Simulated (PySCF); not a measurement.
**AsN⁻ under other conditions**

One physical setting of the base script is moved in each run, with the edits that it forces.

The runs use PySCF 2.14.0; method and basis as typed in the scripts.

3 further runs of the same task are left out: 3 that didn't finish.

### 1 Where the work starts

AsN⁻: 2 atoms, charge -1, spin multiplicity 2.

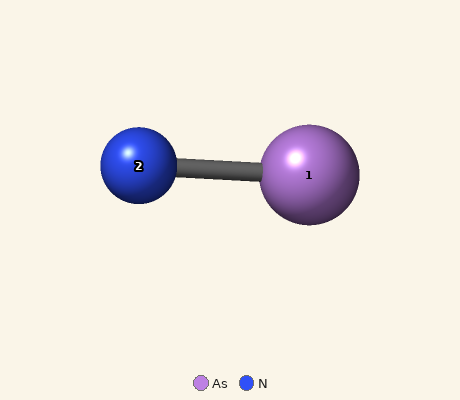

As it starts; arsenic purple, nitrogen blue; atoms are numbered from 1 in the order of the file.

### 2 The run that the others are compared with

input.py reads:

```python
from pyscf import gto, scf, mp

mol = gto.M(
    atom='As 0 0 0; N 0 0 1.833',
    basis='lanl2dz',
    ecp={'As': 'lanl2dz'},
    charge=-1,
    spin=1,
    verbose=4,
)
mf = scf.UHF(mol)
mf = mf.density_fit(auxbasis='def2-universal-jkfit')
mf = mf.newton()
mf.kernel()
mp.MP2(mf, frozen=1).kernel()
mf.dip_moment()
print('orbital energies (hartree):', [e[max(0, n-3):n+3].round(4) for e, n in zip(mf.mo_energy, mol.nelec)])
```

Command:

```
OMP_NUM_THREADS=1 python input.py
```

Its log is not repeated here.

Base result: E(SCF) = -60.304028 Eh, 6 macro-iterations, E(MP2) − E(SCF) = -0.12285 Eh, ⟨S²⟩ = 1.450.

⟨S²⟩ = 1.45 against 0.75 for a pure state: the determinant is spin-contaminated. The bond length is a typed value, not an optimised one. The dipole of an ion depends on the origin.

### 3 Bond 3.666 Å

Variant 1 changes bond length: 1.833 Å → 3.666 Å.

input.py, as its differences from that of step 2:

```diff
@@ -3,3 +3,3 @@
 mol = gto.M(
-    atom='As 0 0 0; N 0 0 1.833',
+    atom='As 0 0 0; N 0 0 3.666',
     basis='lanl2dz',
```

Command:

```
OMP_NUM_THREADS=1 python input.py
```

The program printed:

```text
PySCF version 2.14.0

[INPUT] verbose = 4
[INPUT] num. atoms = 2
[INPUT] num. electrons = 13
[INPUT] charge = -1
[INPUT] spin (= nelec alpha-beta = 2S) = 1
[INPUT] symmetry False subgroup None
[INPUT] Mole.unit = angstrom
[INPUT] Symbol           X                Y                Z      unit          X                Y                Z       unit  Magmom
[INPUT]  1 As     0.000000000000   0.000000000000   0.000000000000 AA    0.000000000000   0.000000000000   0.000000000000 Bohr   0.0
[INPUT]  2 N      0.000000000000   0.000000000000   3.666000000000 AA    0.000000000000   0.000000000000   6.927735972656 Bohr   0.0

nuclear repulsion = 5.05215558707038
number of shells = 9
number of NR pGTOs = 37
number of NR cGTOs = 17
basis = lanl2dz
ecp = {'As': 'lanl2dz'}

******** <class 'pyscf.soscf.newton_ah.SecondOrderDFUHF'> ********
method = SecondOrderDFUHF
initial guess = minao
damping factor = 0
level_shift factor = 0
DIIS = <class 'pyscf.scf.diis.CDIIS'>
diis_start_cycle = 1
diis_space = 8
diis_damp = 0
SCF conv_tol = 1e-09
SCF conv_tol_grad = None
SCF max_cycles = 50
direct_scf = False
number electrons alpha = 7  beta = 6
******** <class 'pyscf.df.df_jk.DFUHF'> Newton solver flags ********
SCF tol = 1e-09
conv_tol_grad = None
max. SCF cycles = 50
direct_scf = False
max_cycle_inner = 12
max_stepsize = 0.05
ah_start_tol = 1e+09
ah_level_shift = 0
ah_conv_tol = 1e-12
ah_lindep = 1e-14
ah_start_cycle = 1
ah_max_cycle = 40
ah_grad_trust_region = 2.5
kf_interval = 4
kf_trust_region = 5
canonicalization = True
Set conv_tol_grad to 3.16228e-05
******** <class 'pyscf.df.df.DF'> ********
auxbasis = def2-universal-jkfit

[... the frontier-level lines of each cycle are left out ...]

Initial guess E= -58.3586741952118  |g|= 0.980118
macro= 0  E= -59.1613289445635  delta_E= -0.802655  |g|= 1.11189  3 KF 15 JK
macro= 1  E= -59.7725595957617  delta_E= -0.611231  |g|= 0.935577  2 KF 14 JK
macro= 2  E= -60.2030162511348  delta_E= -0.430457  |g|= 0.394776  3 KF 16 JK
macro= 3  E= -60.2570380092512  delta_E= -0.0540218  |g|= 0.00365715  4 KF 15 JK
macro= 4  E= -60.2570555268637  delta_E= -1.75176e-05  |g|= 0.00033995  2 KF 8 JK
macro= 5  E= -60.2570555268638  delta_E= -8.52651e-14  |g|= 1.25862e-05  1 KF 2 JK
Canonicalize SCF orbitals
macro X = 6  E=-60.2570555268638  |g|= 1.25862e-05  total 16 KF 77 JK
converged SCF energy = -60.2570555268638  <S^2> = 2.7200067  2S+1 = 3.4467415

******** <class 'pyscf.mp.dfump2.DFUMP2'> ********
nocc = (np.int64(6), np.int64(5)), nmo = (16, 16)
frozen orbitals 1
E(DFUMP2) = -60.3176552874189  E_corr = -0.0605997605550716
E(SCS-DFUMP2) = -60.3143928758791  E_corr = -0.0573373490152965
E_corr(same-spin) = -0.0177488811355263
E_corr(oppo-spin) = -0.0428508794195453

WARN: System has nonzero charge -1; the dipole moment is origin-dependent.
Location of origin: [0. 0. 0.]

Dipole moment(X, Y, Z, Debye):  0.00000, -0.00000, -16.56265
orbital energies (hartree): [array([-0.224 , -0.2131,  0.0281,  0.4897,  0.491 ,  0.6407]), array([-0.1172, -0.1093, -0.0496,  0.1948,  0.1953,  0.2136])]
```

It took 0.69 s on 1 thread of Intel Xeon Platinum 8488C, shared host.

This run: E(SCF) = -60.257056 Eh (+1.2782 eV from the base), 6 macro-iterations, E(MP2) − E(SCF) = -0.06060 Eh, ⟨S²⟩ = 2.720.

⟨S²⟩ = 2.72 against 0.75 for a pure state: the determinant is spin-contaminated.

### 4 Sextet

Variant 2 changes spin (2S): 1 → 5.

input.py, as its differences from that of step 2:

```diff
@@ -7,3 +7,3 @@
     charge=-1,
-    spin=1,
+    spin=5,
     verbose=4,
```

Command:

```
OMP_NUM_THREADS=1 python input.py
```

The program printed:

```text
[... 6 set-up lines left out, the same as in an earlier log ...]
[INPUT] spin (= nelec alpha-beta = 2S) = 5
[... 4 set-up lines left out, the same as in an earlier log ...]
[INPUT]  2 N      0.000000000000   0.000000000000   1.833000000000 AA    0.000000000000   0.000000000000   3.463867986328 Bohr   0.0
[... 1 set-up line left out, the same as in an earlier log ...]
nuclear repulsion = 10.1043111741408
[... 19 set-up lines left out, the same as in an earlier log ...]
number electrons alpha = 9  beta = 4
[... 20 set-up lines left out, the same as in an earlier log ...]
[... the frontier-level lines of each cycle are left out ...]
[... 1 set-up line left out, the same as in an earlier log ...]
[... 1 set-up line left out, the same as in an earlier log ...]
[... 1 set-up line left out, the same as in an earlier log ...]
Initial guess E= -59.943612752143  |g|= 0.450829
macro= 0  E= -60.1207044658158  delta_E= -0.177092  |g|= 0.183166  3 KF 18 JK
macro= 1  E= -60.1340291240028  delta_E= -0.0133247  |g|= 0.00169889  4 KF 13 JK
macro= 2  E= -60.1340292525754  delta_E= -1.28573e-07  |g|= 4.79696e-05  2 KF 8 JK
macro= 3  E= -60.1340292525754  delta_E= 0  |g|= 1.20214e-05  1 KF 2 JK
Canonicalize SCF orbitals
macro X = 4  E=-60.1340292525754  |g|= 1.20214e-05  total 11 KF 46 JK
converged SCF energy = -60.1340292525754  <S^2> = 8.778745  2S+1 = 6.009574

******** <class 'pyscf.mp.dfump2.DFUMP2'> ********
nocc = (np.int64(8), np.int64(3)), nmo = (16, 16)
frozen orbitals 1
E(DFUMP2) = -60.2055797948118  E_corr = -0.0715505422363476
E(SCS-DFUMP2) = -60.2010039432284  E_corr = -0.0669746906530158
E_corr(same-spin) = -0.0217914923430014
E_corr(oppo-spin) = -0.0497590498933461

WARN: System has nonzero charge -1; the dipole moment is origin-dependent.
Location of origin: [0. 0. 0.]

Dipole moment(X, Y, Z, Debye):  0.00000,  0.00000, -2.09444
orbital energies (hartree): [array([-0.0999, -0.0772,  0.0787,  0.7225,  0.7392,  0.757 ]), array([-0.617 , -0.2549, -0.0558,  0.2512,  0.2626,  0.326 ])]
```

Run time: 0.62 s. Hardware: 1 thread of Intel Xeon Platinum 8488C, shared host.

Result: E(SCF) = -60.134029 Eh (+4.6259 eV from the base), 4 macro-iterations, E(MP2) − E(SCF) = -0.07155 Eh, ⟨S²⟩ = 8.779.

This is not the lowest spin state: the same input with spin=1 ends 4.63 eV lower.

### 5 Bond 1.705 Å

Variant 3 changes bond length: 1.833 Å → 1.705 Å.

input.py, as its differences from that of step 2:

```diff
@@ -3,3 +3,3 @@
 mol = gto.M(
-    atom='As 0 0 0; N 0 0 1.833',
+    atom='As 0 0 0; N 0 0 1.705',
     basis='lanl2dz',
```

Command:

```
OMP_NUM_THREADS=1 python input.py
```

The program printed:

```text
[... 11 set-up lines left out, the same as in an earlier log ...]
[INPUT]  2 N      0.000000000000   0.000000000000   1.705000000000 AA    0.000000000000   0.000000000000   3.221983042383 Bohr   0.0
[... 1 set-up line left out, the same as in an earlier log ...]
nuclear repulsion = 10.862875297478
[... 41 set-up lines left out, the same as in an earlier log ...]
[... the frontier-level lines of each cycle are left out ...]
[... 1 set-up line left out, the same as in an earlier log ...]
[... 1 set-up line left out, the same as in an earlier log ...]
[... 1 set-up line left out, the same as in an earlier log ...]
Initial guess E= -59.9163531658166  |g|= 0.723398
macro= 0  E= -60.2718724014716  delta_E= -0.355519  |g|= 0.433891  3 KF 16 JK
macro= 1  E= -60.3104804883034  delta_E= -0.0386081  |g|= 0.0714905  4 KF 22 JK
macro= 2  E= -60.3152764646608  delta_E= -0.00479598  |g|= 8.29157e-05  4 KF 15 JK
macro= 3  E= -60.3152764646611  delta_E= -3.12639e-13  |g|= 1.23591e-05  1 KF 2 JK
Canonicalize SCF orbitals
macro X = 4  E=-60.3152764646611  |g|= 1.23591e-05  total 13 KF 60 JK
converged SCF energy = -60.3152764646611  <S^2> = 1.3700184  2S+1 = 2.5455989

******** <class 'pyscf.mp.dfump2.DFUMP2'> ********
nocc = (np.int64(6), np.int64(5)), nmo = (16, 16)
frozen orbitals 1
E(DFUMP2) = -60.4223835480359  E_corr = -0.10710708337483
E(SCS-DFUMP2) = -60.4169632199865  E_corr = -0.101686755325403
E_corr(same-spin) = -0.0309712439127608
E_corr(oppo-spin) = -0.0761358394620688

WARN: System has nonzero charge -1; the dipole moment is origin-dependent.
Location of origin: [0. 0. 0.]

Dipole moment(X, Y, Z, Debye):  0.00000,  0.00000, -3.90345
orbital energies (hartree): [array([-0.2571, -0.1872, -0.0017,  0.2868,  0.4156,  0.7758]), array([-0.1425, -0.1075, -0.0711,  0.3684,  0.3724,  0.4241])]
```

Run time: 0.71 s. Hardware: 1 thread of Intel Xeon Platinum 8488C, shared host.

This run: E(SCF) = -60.315276 Eh (-0.3061 eV from the base), 4 macro-iterations, E(MP2) − E(SCF) = -0.10711 Eh, ⟨S²⟩ = 1.370.

⟨S²⟩ = 1.37 against 0.75 for a pure state: the determinant is spin-contaminated.

### 6 Electric field 0.001 a.u.

Variant 4 changes electric field: none → 0.001 a.u.

input.py, as its differences from that of step 2:

```diff
@@ -12,2 +12,7 @@
 mf = mf.density_fit(auxbasis='def2-universal-jkfit')
+field = 0.001  # electric field along z, atomic units
+h = mf.get_hcore() + field*mol.intor('int1e_r')[2]
+mf.get_hcore = lambda *args: h
+e_nuc = mol.energy_nuc() - field*mol.atom_charges() @ mol.atom_coords()[:, 2]
+mf.energy_nuc = lambda *args: e_nuc
 mf = mf.newton()
```

Command:

```
OMP_NUM_THREADS=1 python input.py
```

The program printed:

```text
[... 55 set-up lines left out, the same as in an earlier log ...]
[... the frontier-level lines of each cycle are left out ...]
[... 1 set-up line left out, the same as in an earlier log ...]
[... 1 set-up line left out, the same as in an earlier log ...]
[... 1 set-up line left out, the same as in an earlier log ...]
Initial guess E= -59.8113983424035  |g|= 0.783845
macro= 0  E= -60.2513930344067  delta_E= -0.439995  |g|= 0.592307  3 KF 16 JK
macro= 1  E= -60.2986025984407  delta_E= -0.0472096  |g|= 0.0289463  4 KF 24 JK
macro= 2  E= -60.3006422965137  delta_E= -0.0020397  |g|= 0.0196514  2 KF 8 JK
macro= 3  E= -60.3021431034971  delta_E= -0.00150081  |g|= 0.000114508  4 KF 17 JK
macro= 4  E= -60.3021431045752  delta_E= -1.07809e-09  |g|= 1.61338e-05  1 KF 4 JK
macro= 5  E= -60.3021431045752  delta_E= 2.84217e-14  |g|= 6.08555e-06  1 KF 2 JK
Canonicalize SCF orbitals
macro X = 6  E=-60.3021431045752  |g|= 6.08555e-06  total 16 KF 78 JK
converged SCF energy = -60.3021431045752  <S^2> = 1.4486108  2S+1 = 2.6066152

******** <class 'pyscf.mp.dfump2.DFUMP2'> ********
nocc = (np.int64(6), np.int64(5)), nmo = (16, 16)
frozen orbitals 1
E(DFUMP2) = -60.4239811512637  E_corr = -0.121838046688475
E(SCS-DFUMP2) = -60.4186383967249  E_corr = -0.116495292149753
E_corr(same-spin) = -0.0342811890881733
E_corr(oppo-spin) = -0.0875568576003014

WARN: System has nonzero charge -1; the dipole moment is origin-dependent.
Location of origin: [0. 0. 0.]

Dipole moment(X, Y, Z, Debye): -0.00000, -0.00000, -4.70192
orbital energies (hartree): [array([-0.1569, -0.1128, -0.0373,  0.3607,  0.3893,  0.7386]), array([-0.2093, -0.1513, -0.0512,  0.2848,  0.3306,  0.4086])]
```

Run time: 0.68 s. Hardware: 1 thread of Intel Xeon Platinum 8488C, shared host.

Result: E(SCF) = -60.302143 Eh, 6 macro-iterations, E(MP2) − E(SCF) = -0.12184 Eh, ⟨S²⟩ = 1.449.

### 7 Bond 1.778 Å

Variant 5 changes bond length: 1.833 Å → 1.778 Å.

input.py, as its differences from that of step 2:

```diff
@@ -3,3 +3,3 @@
 mol = gto.M(
-    atom='As 0 0 0; N 0 0 1.833',
+    atom='As 0 0 0; N 0 0 1.778',
     basis='lanl2dz',
```

Command:

```
OMP_NUM_THREADS=1 python input.py
```

The program printed:

```text
[... 11 set-up lines left out, the same as in an earlier log ...]
[INPUT]  2 N      0.000000000000   0.000000000000   1.778000000000 AA    0.000000000000   0.000000000000   3.359933049477 Bohr   0.0
[... 1 set-up line left out, the same as in an earlier log ...]
nuclear repulsion = 10.4168742307087
[... 41 set-up lines left out, the same as in an earlier log ...]
[... the frontier-level lines of each cycle are left out ...]
[... 1 set-up line left out, the same as in an earlier log ...]
[... 1 set-up line left out, the same as in an earlier log ...]
[... 1 set-up line left out, the same as in an earlier log ...]
Initial guess E= -59.8602194282766  |g|= 0.759264
macro= 0  E= -60.2250697630242  delta_E= -0.36485  |g|= 0.614872  3 KF 15 JK
macro= 1  E= -60.2827645307265  delta_E= -0.0576948  |g|= 0.288385  3 KF 17 JK
macro= 2  E= -60.2985808885248  delta_E= -0.0158164  |g|= 0.194224  3 KF 18 JK
macro= 3  E= -60.3028299637303  delta_E= -0.00424908  |g|= 0.0113437  3 KF 14 JK
macro= 4  E= -60.3041554682989  delta_E= -0.0013255  |g|= 0.000588574  4 KF 17 JK
macro= 5  E= -60.3041557381854  delta_E= -2.69886e-07  |g|= 6.31272e-05  2 KF 9 JK
macro= 6  E= -60.3041557381854  delta_E= -1.42109e-14  |g|= 9.95246e-06  1 KF 2 JK
Canonicalize SCF orbitals
macro X = 7  E=-60.3041557381854  |g|= 9.95246e-06  total 20 KF 100 JK
converged SCF energy = -60.3041557381854  <S^2> = 1.3911182  2S+1 = 2.5621227

******** <class 'pyscf.mp.dfump2.DFUMP2'> ********
nocc = (np.int64(6), np.int64(5)), nmo = (16, 16)
frozen orbitals 1
E(DFUMP2) = -60.4303259460592  E_corr = -0.126170207873833
E(SCS-DFUMP2) = -60.4242718383756  E_corr = -0.120116100190152
E_corr(same-spin) = -0.0361017106828246
E_corr(oppo-spin) = -0.0900684971910084

WARN: System has nonzero charge -1; the dipole moment is origin-dependent.
Location of origin: [0. 0. 0.]

Dipole moment(X, Y, Z, Debye): -0.00000, -0.00000, -4.99412
orbital energies (hartree): [array([-0.1576, -0.1166, -0.0337,  0.3639,  0.3982,  0.7361]), array([-0.2016, -0.1509, -0.0629,  0.2879,  0.3288,  0.4179])]
```

Run time: 0.72 s. Hardware: 1 thread of Intel Xeon Platinum 8488C, shared host.

Result: E(SCF) = -60.304156 Eh (-0.0035 eV from the base), 7 macro-iterations, E(MP2) − E(SCF) = -0.12617 Eh, ⟨S²⟩ = 1.391.

⟨S²⟩ = 1.39 against 0.75 for a pure state: the determinant is spin-contaminated.

### 8 Side by side

| run | E(SCF) (hartree) | from base (eV) | cycles | gap, α spin (eV) | after the SCF |
| --- | --- | --- | --- | --- | --- |
| base | -60.304028 | 0 | 6 macro | 10.87 | MP2 correlation -3.343 eV, core frozen |
| bond 3.666 Å | -60.257056 | +1.2782 | 6 macro | 12.56 | MP2 correlation -1.649 eV, core frozen |
| sextet | -60.134029 | +4.6259 | 4 macro | 17.52 | MP2 correlation -1.947 eV, core frozen |
| bond 1.705 Å | -60.315276 | -0.3061 | 4 macro | 7.85 | MP2 correlation -2.915 eV, core frozen |
| electric field 0.001 a.u. | -60.302143 | not comparable | 6 macro | 10.83 | MP2 correlation -3.315 eV, core frozen |
| bond 1.778 Å | -60.304156 | -0.0035 | 7 macro | 10.82 | MP2 correlation -3.433 eV, core frozen |

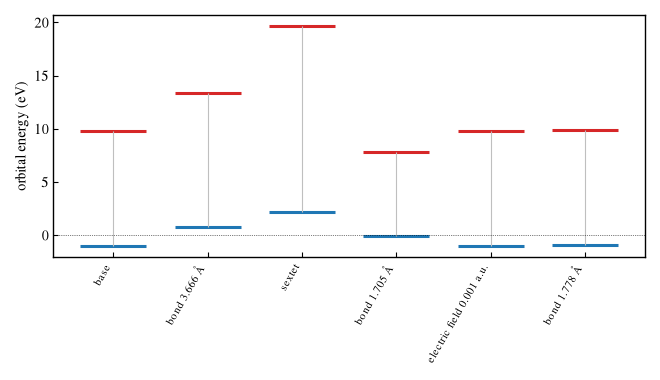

Highest filled (blue) and lowest empty (red) level of each run. Open-shell runs show the α spin alone.

**Reading.** Of the runs whose energies can be compared, “sextet” moves the SCF energy most (+4.626 eV). The sextet solution found lies 4.63 eV above the base doublet at this geometry and level. With bond 3.666 Å the frontier gap moves by over 1.5 eV, which can mean another electronic state rather than the bond length alone. With bond 1.705 Å the frontier gap moves by over 1.5 eV, which can mean another electronic state rather than the bond length alone.
